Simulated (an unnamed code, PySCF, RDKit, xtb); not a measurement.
# Solving AlGeSiH5, step by step, part 3 of 3

Given the formula AlGeSiH5 and nothing else, which arrangement of the atoms is the most stable in the gas at 298.15 K, and what are its properties?

xtb, the unnamed code and PySCF; isolated molecules. The steps go on from the part before.

## (16) Electronic excitations (TD-B3LYP/def2-SVPD)

An in-house driver calls PySCF's response routines at TD-B3LYP/def2-SVPD; it has no typed input.

The log of the run:

```text
coarse grid: 32544 points
cycle   1  E = -2611.5428055134  dE = -6.357e-01  |g| = 3.301e-01  |ddm| = 3.035e+00
cycle   2  E = -2611.5471377541  dE = -4.332e-03  |g| = 3.000e-01  |ddm| = 8.257e-01
cycle   3  E = -2611.5574160473  dE = -1.028e-02  |g| = 2.446e-02  |ddm| = 3.683e-01
cycle   4  E = -2611.5575842837  dE = -1.682e-04  |g| = 1.461e-02  |ddm| = 7.845e-02
cycle   5  E = -2611.5576822416  dE = -9.796e-05  |g| = 4.218e-03  |ddm| = 4.551e-02
cycle   6  E = -2611.5576886885  dE = -6.447e-06  |g| = 8.435e-04  |ddm| = 1.195e-02
final grid: 63720 points
cycle   7  E = -2611.5576544488  dE =  2.969e-07  |g| = 1.294e-03  |ddm| = 6.794e-03
cycle   8  E = -2611.5576534516  dE =  9.972e-07  |g| = 2.141e-03  |ddm| = 7.989e-03
cycle   9  E = -2611.5576551534  dE = -1.702e-06  |g| = 1.737e-04  |ddm| = 4.942e-03
cycle  10  E = -2611.5576551665  dE = -1.309e-08  |g| = 2.569e-05  |ddm| = 4.019e-04
cycle  11  E = -2611.5576551669  dE = -3.529e-10  |g| = 2.553e-06  |ddm| = 6.613e-05
converged SCF energy = -2611.5576551669

Static polarisability (au): isotropic 106.051, principal 80.748 116.163 121.242

Singlet excitations
state   eV       nm        f      main configurations
  1   3.7624    329.5   0.03062   H->L 0.76, H->L+1 0.19
  2   4.3176    287.2   0.04157   H->L+2 0.61, H->L+1 0.26
  3   4.3616    284.3   0.00938   H-1->L 0.93
  4   4.4911    276.1   0.16306   H->L+1 0.51, H->L+2 0.31, H->L 0.09
  5   4.9241    251.8   0.00116   H->L+3 0.96
  6   5.0359    246.2   0.02669   H-1->L+1 0.98
  7   5.2157    237.7   0.01684   H-1->L+2 0.86, H->L+4 0.10
  8   5.3911    230.0   0.02718   H->L+4 0.79

Triplet excitations (Tamm-Dancoff, eV): 2.8124 3.6837 3.8996
```

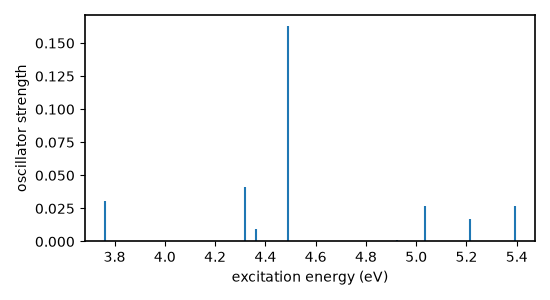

Vertical excitations as sticks.

The roots found:

```
excited state  energy (eV)  strength
            1        3.762    0.0306
            2        4.318    0.0416
            3        4.362    0.0094
            4        4.491    0.1631
            5        4.924    0.0012
            6        5.036    0.0267
            7        5.216    0.0168
            8        5.391    0.0272
```

## (17) NMR shieldings (GIAO PBE0/pcSseg-1)

An in-house driver calls PySCF's response routines at GIAO PBE0/pcSseg-1; it has no typed input.

The log of the run:

```text
coarse grid: 32544 points
cycle   1  E = -2611.1232763996  dE = -7.036e-01  |g| = 7.655e-01  |ddm| = 2.797e+00
cycle   2  E = -2611.1254615855  dE = -2.185e-03  |g| = 6.576e-01  |ddm| = 6.943e-01
cycle   3  E = -2611.1531253496  dE = -2.766e-02  |g| = 7.763e-02  |ddm| = 4.332e-01
cycle   4  E = -2611.1536132283  dE = -4.879e-04  |g| = 2.641e-02  |ddm| = 1.521e-01
cycle   5  E = -2611.1538953974  dE = -2.822e-04  |g| = 4.478e-03  |ddm| = 6.884e-02
cycle   6  E = -2611.1539050529  dE = -9.656e-06  |g| = 8.428e-04  |ddm| = 1.145e-02
final grid: 63720 points
cycle   7  E = -2611.1538865945  dE = -1.163e-09  |g| = 9.184e-04  |ddm| = 3.808e-03
cycle   8  E = -2611.1538864384  dE =  1.561e-07  |g| = 1.094e-03  |ddm| = 3.991e-03
cycle   9  E = -2611.1538869827  dE = -5.443e-07  |g| = 1.008e-04  |ddm| = 2.180e-03
cycle  10  E = -2611.1538869871  dE = -4.417e-09  |g| = 3.160e-05  |ddm| = 2.778e-04
cycle  11  E = -2611.1538869873  dE = -1.510e-10  |g| = 3.770e-06  |ddm| = 3.560e-05
converged SCF energy = -2611.1538869873

GIAO shielding tensors (ppm)
atom      isotropic    diamagn.    paramagn.     s11        s22        s33       span
  0 Al     364.452     796.029    -431.578     83.720    320.216    689.418    605.698
  1 Ge    1934.660    2757.381    -822.721   1447.773   1871.146   2485.061   1037.288
  2 Si     471.808     879.199    -407.391    400.149    470.500    544.774    144.624
  3 H       25.478      27.473      -1.994     20.819     22.651     32.965     12.146
  4 H       33.821      27.092       6.729     27.775     31.050     42.638     14.863
  5 H       25.868      27.894      -2.026     21.775     24.139     31.690      9.916
  6 H       27.119      27.824      -0.704     22.805     23.919     34.634     11.828
  7 H       27.263      28.777      -1.514     23.105     24.618     34.067     10.962
```

Isotropic shieldings (absolute, not shifts):

```
atoms  shielding (ppm)
  Al1            364.5
  Ge2           1934.7
  Si3            471.8
   H4            25.48
   H5            33.82
   H6            25.87
   H7            27.12
   H8            27.26
```

## (18) The cation at the same geometry (PBE0/def2-TZVPD)

The input, input.yaml:

```yaml
crystal:
  periodic: [false, false, false]
  atoms:
    - symbol: Al
      position_ang: [-1.213690, 2.176879, 1.030303]
    - symbol: Ge
      position_ang: [-0.436780, 2.054637, -1.207013]
    - symbol: Si
      position_ang: [-2.146118, 0.373267, -0.589600]
    - symbol: H
      position_ang: [-1.884644, 2.667946, 2.382665]
    - symbol: H
      position_ang: [-1.687379, 3.057351, -0.531895]
    - symbol: H
      position_ang: [-2.664592, 0.715182, 0.849726]
    - symbol: H
      position_ang: [-3.445996, 0.321791, -1.329493]
    - symbol: H
      position_ang: [-1.621435, -1.011673, -0.399371]
basis:
  gaussian:
    orbitals: def2-TZVPD
total_charge: 1
magnetization:
  spin_polarized: true
  initial_magnetization: 1
hamiltonian:
  xc: pbe0
```

Run with:

```bash
dft run input.yaml --threads 2 --pin off --max-ram 4350MiB --events-out events.jsonl --progress --plain --runs-dir runs
```

The log of the run (excerpt; [...] marks lines left out):

```text
Warning: RAYON_NUM_THREADS=2 ignored (pool sized by the plan → 2); use --threads N
Functional definition: PBE0
  name "PBE0"
[...]
1271 factors; their error is unknown
[...]
mean field -71052.06423878 eV, -2611.1151999563 hartree, gradient 3.1e-5 eV, S^2 0.755711; 2 other end points of the search recorded, 0 dependent functions left out
reference -71052.06427631 eV, -2611.1152013355 hartree; 32, 31 occupied and 153, 154 virtual orbitals, 1271 factors
Total energy: -71052.06427631 eV, -2611.1152013355 hartree
```

Run time: 12 s. Hardware: 2 threads of Intel Xeon Platinum 8259CL at 2.50GHz (Skylake/Cascade Lake), shared host; peak memory 0.71 GiB.

Difference from the parent: 8.14 eV.

## (19) The anion at the same geometry (PBE0/def2-TZVPD)

The input, input.yaml:

```yaml
crystal:
  periodic: [false, false, false]
  atoms:
    - {symbol: Al, position_ang: [-1.213690, 2.176879, 1.030303]}
    - {symbol: Ge, position_ang: [-0.436780, 2.054637, -1.207013]}
    - {symbol: Si, position_ang: [-2.146118, 0.373267, -0.589600]}
    - {symbol: H, position_ang: [-1.884644, 2.667946, 2.382665]}
    - {symbol: H, position_ang: [-1.687379, 3.057351, -0.531895]}
    - {symbol: H, position_ang: [-2.664592, 0.715182, 0.849726]}
    - {symbol: H, position_ang: [-3.445996, 0.321791, -1.329493]}
    - {symbol: H, position_ang: [-1.621435, -1.011673, -0.399371]}
basis:
  gaussian: {orbitals: def2-TZVPD}
total_charge: -1
magnetization: {spin_polarized: true, initial_magnetization: 1}
hamiltonian: {xc: pbe0}
scf: {lower_state_search: "off"}
```

Run with:

```bash
dft run input.yaml --threads 2 --pin off --max-ram 4350MiB --events-out events.jsonl --progress --plain --runs-dir runs
```

The log of the run (excerpt; [...] marks lines left out):

```text
Warning: RAYON_NUM_THREADS=2 ignored (pool sized by the plan → 2); use --threads N
Functional definition: PBE0
  name "PBE0"
[...]
1271 factors; their error is unknown
[...]
mean field -71060.36320866 eV, -2611.4201814740 hartree, gradient 3.9e-6 eV, S^2 0.758639; 0 other end points of the search recorded, 0 dependent functions left out
reference -71060.36325217 eV, -2611.4201830732 hartree; 33, 32 occupied and 152, 153 virtual orbitals, 1271 factors
Total energy: -71060.36325217 eV, -2611.4201830732 hartree
Checks for a lower state left out: stability, starts, cluster_reference, orbital_swaps, neighbouring_geometries, increment
```

Wall time 7.8 s (2 threads of Intel Xeon Platinum 8259CL at 2.50GHz (Skylake/Cascade Lake), shared host); peak memory 0.63 GiB.

Parent less the species with the added electron: 0.16 eV.

## (20) The triplet at the same geometry (PBE0/def2-TZVPD)

input.yaml, as its differences from that of step 19:

```diff
@@ -12,6 +12,8 @@
 basis:
-  gaussian: {orbitals: def2-TZVPD}
-total_charge: -1
-magnetization: {spin_polarized: true, initial_magnetization: 1}
-hamiltonian: {xc: pbe0}
-scf: {lower_state_search: "off"}
+  gaussian:
+    orbitals: def2-TZVPD
+magnetization:
+  spin_polarized: true
+  initial_magnetization: 2
+hamiltonian:
+  xc: {name: PBE0}
```

Run with:

```bash
dft run input.yaml --threads 2 --pin off --max-ram 4350MiB --events-out events.jsonl --progress --plain --runs-dir runs
```

The log of the run (excerpt; [...] marks lines left out):

```text
Warning: RAYON_NUM_THREADS=2 ignored (pool sized by the plan → 2); use --threads N
Functional definition: PBE0
  name "PBE0"
[...]
1271 factors; their error is unknown
[...]
mean field -71057.46997049 eV, -2611.3138569323 hartree, gradient 3.9e-5 eV, S^2 2.006626; 6 other end points of the search recorded, 0 dependent functions left out
reference -71057.47001449 eV, -2611.3138585496 hartree; 33, 31 occupied and 152, 154 virtual orbitals, 1271 factors
Total energy: -71057.47001449 eV, -2611.3138585496 hartree
```

Run time: 15 s. Hardware: 2 threads of Intel Xeon Platinum 8259CL at 2.50GHz (Skylake/Cascade Lake), shared host; peak memory 0.72 GiB.

It lies 2.74 eV above the singlet.

## (21) What came out

This closing draws on all 3 parts.

| quantity | value |
| --- | --- |
| lowest structure found | hydrogen-bridged, singlet, C1 |
| next finalist | [H]1[AlH]2[H][Ge]1[SiH2]2 ‡, singlet, 0.7 kcal/mol higher in G |
| share at equilibrium, among the finalists | 74.4 % |
| funnel | 47 starts, 34 minima at GFN2-xTB, 20 screening runs, 3 rescued, 6 relaxed, 3 ranked |
| harmonic wavenumbers, lowest and highest (r2SCAN-D4/def2-SVP) | 222 and 2224 cm⁻¹ |
| rotational constants, same geometry | 0.1521, 0.1099, 0.06625 cm⁻¹ |
| dipole moment (PBE0/def2-TZVPD) | 1.00 D |
| HOMO energy (PBE0/def2-TZVPD) | -6.33 eV |
| LUMO energy (PBE0/def2-TZVPD) | -1.58 eV |
| HOMO–LUMO gap (PBE0/def2-TZVPD) | 4.75 eV |
| lowest excitation (TD-B3LYP/def2-SVPD) | 3.76 eV (f = 0.031) |
| strongest of the states computed, same level | 4.49 eV (f = 0.163) |
| lowest triplet excitation, same level, Tamm-Dancoff | 2.81 eV |
| vertical ionisation energy | 8.14 eV |
| vertical electron affinity | 0.16 eV |
| vertical triplet less singlet | +2.74 eV |

**Reading.** The search ends on a hydrogen-bridged structure, in which H5 bridges Ge2 and Al1 (1.739 and 1.855 Å). Its margin of 0.7 kcal/mol is inside the likely error of CCSD(T)/def2-TZVP with harmonic terms (about 2 kcal/mol), so the order of the first two is not settled. MP2/def2-TZVP already puts its bonding pattern lowest among the structures in one piece; r2SCAN-D4/def2-SVP, relaxed and HF/def2-TZVP favour the singlet [H]1[AlH]2[H][Ge]1[SiH2]2 ‡. 12 minima inside the window were never screened. Lowest found is not proven lowest: the search is finite, and each finalist counts with one conformer. Patterns outside the rules of the enumeration were met only by chance.

‡ marks the bonded skeleton alone, with all bonds drawn single: no Lewis structure was assigned that passes a check against the bond lengths.
